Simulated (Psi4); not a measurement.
**CAM-B3LYP/def2-QZVP (core potential, sweep point 5) run of HI (hydrogen iodide)**

Aim: the vertical electron affinity of HI (hydrogen iodide) at CAM-B3LYP/def2-QZVP (core potential, sweep point 5), from 2 runs. 

The results are computed with Psi4 1.11.

**1. The structure to begin with**

The species is HI (2 atoms), meant as a singlet with charge 0. SMILES: `I`. The coordinates come from a PBE0-D4/def2-TZVP relaxation.

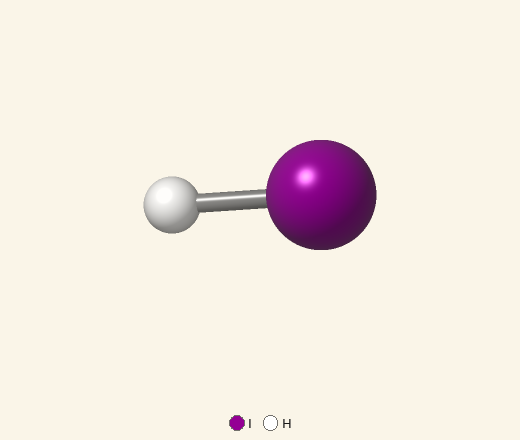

Viewed from a chosen angle; iodine purple, hydrogen white.

**2. A single-point energy at CAM-B3LYP/def2-QZVP (core potential, sweep point 5)**

The input, hi.in:

```
memory 1.6 GB

molecule {
  0 1
  I     -0.683900     0.245800    -0.346200
  H      0.683900    -0.245800     0.346200
  symmetry c1
}

set {
  reference            rks
  puream               true
  scf_type             pk
  dft_radial_points    99
  dft_spherical_points 590
}

e_tot, wfn = energy("cam-b3lyp/def2-QZVP", return_wfn=True)
```

Run with:

```
$ psi4 -n 1 hi.in hi.out
```

hi.out (excerpt; [...] marks lines left out):

```text
[...]
    !!!  WARNING: ECP capability is in beta. Please check occupations closely.  !!!
[...]
  Running in c1 symmetry.
[...]
  Nuclear repulsion =    8.217251164594737
[...]
  Multiplicity = 1
[...]
  Nalpha       = 13
  Nbeta        = 13
[...]
    Number of basis functions: 112
[...]
   @RKS iter   1:  -297.83963207395834   -2.25976e+00   9.43574e-03 ADIIS/DIIS
[...]
   @RKS iter   7:  -298.31235574422618   -6.33094e-08   3.60862e-07 DIIS
[...]
    Orbital Energies [Eh]
    ---------------------
    Doubly Occupied:
       1A     -6.926839     2A     -4.953229     3A     -4.941778
       4A     -4.941778     5A     -2.001139     6A     -1.996416
       7A     -1.996416     8A     -1.986737     9A     -1.986737
      10A     -0.796552    11A     -0.470860    12A     -0.339552
      13A     -0.339552
[...]
  @RKS Final Energy:  -298.31235574422618
   => Energetics <=
    Nuclear Repulsion Energy =              8.2172511645947370
    One-Electron Energy =                -534.7727241369661897
    Two-Electron Energy =                 244.6646632428281123
    DFT Exchange-Correlation Energy =     -16.4215460146828107
    Empirical Dispersion Energy =           0.0000000000000000
    VV10 Nonlocal Energy =                  0.0000000000000000
    Total Energy =                       -298.3123557442261813
[...]
 Multipole Moments:
 ------------------------------------------------------------------------------------
     Multipole            Electronic (a.u.)      Nuclear  (a.u.)        Total (a.u.)
 ------------------------------------------------------------------------------------
 L = 1.  Multiply by 2.5417464519 to convert [e a0] to [Debye]
 Dipole X            :          0.0000150           -0.0000000            0.0000150
 Dipole Y            :          0.0000024            0.0000000            0.0000024
 Dipole Z            :         -2.2329877            2.4191337            0.1861461
 Magnitude           :                                                    0.1861461
[...]
```

Wall time 6.6 s (1 thread of AMD EPYC 9R45 (Zen 5), shared host); peak memory 0.81 GiB.

**3. The doublet anion, same level**

The input, input.inp:

```
memory 1.6 GB

molecule {
  -1 2
  I     -0.683900     0.245800    -0.346200
  H      0.683900    -0.245800     0.346200
  symmetry c1
}

set globals {
  reference uks
  puream true
  scf_type pk
  dft_radial_points 99
  dft_spherical_points 590
  maxiter 150
}

energy_value = energy('cam-b3lyp/def2-QZVP')
print_variables()
```

Run with:

```
$ psi4 input.inp input.out -n 1
```

input.out (excerpt; [...] marks lines left out):

```text
[...]
    !!!  WARNING: ECP capability is in beta. Please check occupations closely.  !!!
[...]
  Running in c1 symmetry.
[...]
  Nuclear repulsion =    8.217251164594737
[...]
  Multiplicity = 2
[...]
  Nalpha       = 14
  Nbeta        = 13
[...]
    Number of basis functions: 112
[...]
   @UKS iter   1:  -297.57860083841467   -1.99873e+00   1.06790e-02 DIIS/ADIIS
[...]
   @UKS iter  10:  -298.27470908493876   -1.76715e-08   3.66239e-07 DIIS
[...]
   @S^2 Observed:                7.539056501E-01
[...]
    Orbital Energies [Eh]
    ---------------------
    Alpha Occupied:
       1A     -6.684499     2A     -4.707927     3A     -4.700955
       4A     -4.700955     5A     -1.756837     6A     -1.753175
       7A     -1.753175     8A     -1.747504     9A     -1.747504
      10A     -0.563423    11A     -0.245072    12A     -0.118435
      13A     -0.118434    14A      0.071845
    Alpha Virtual:
      15A      0.290724    16A      0.299394    17A      0.324798
      18A      0.324798    19A      0.402302    20A      0.402303
      21A      0.414042    22A      0.414042    23A      0.416101
      24A      0.559008    25A      0.769885    26A      0.769885
[...]
  @UKS Final Energy:  -298.27470908493876
   => Energetics <=
    Nuclear Repulsion Energy =              8.2172511645947370
    One-Electron Energy =                -540.9224688519477695
    Two-Electron Energy =                 250.9734782932784469
    DFT Exchange-Correlation Energy =     -16.5429696908641688
    Empirical Dispersion Energy =           0.0000000000000000
    VV10 Nonlocal Energy =                  0.0000000000000000
    Total Energy =                       -298.2747090849387632
[...]
 Multipole Moments:
 ------------------------------------------------------------------------------------
     Multipole            Electronic (a.u.)      Nuclear  (a.u.)        Total (a.u.)
 ------------------------------------------------------------------------------------
 L = 1.  Multiply by 2.5417464519 to convert [e a0] to [Debye]
 Dipole X            :          0.0000057           -0.0000000            0.0000057
 Dipole Y            :          0.0000005            0.0000000            0.0000005
 Dipole Z            :         -2.9608742            2.4191337           -0.5417404
 Magnitude           :                                                    0.5417404
[...]
```

Run time: 11 s. Hardware: 1 thread of AMD EPYC 9R45 (Zen 5), shared host; peak memory 0.81 GiB.

**4. Results**

At CAM-B3LYP/def2-QZVP (core potential, sweep point 5):

| quantity | value |
| --- | --- |
| singlet HI: total energy | -298.31236 Eh |
| singlet HI: dipole moment | 0.47 D |
| singlet HI: HOMO energy | -9.24 eV |
| singlet HI: LUMO energy | 0.10 eV |
| singlet HI: HOMO–LUMO gap | 9.34 eV |
| doublet anion: total energy | -298.27471 Eh |
| doublet anion: HOMO energy (highest over α and β) | 1.96 eV |
| doublet anion: LUMO energy (lowest over α and β) | 6.24 eV |
| doublet anion: ⟨S²⟩ | 0.754 |
| vertical electron affinity (to the doublet anion) | -1.024 eV |

The anion lies 1.02 eV (99 kJ/mol) above the neutral: the electron isn't bound at this level, and such a value depends on the basis. Without diffuse functions anions come out too high. The HOMO (doublet anion) lies at positive energy, 1.96 eV; only total energies tell whether the electron is bound.
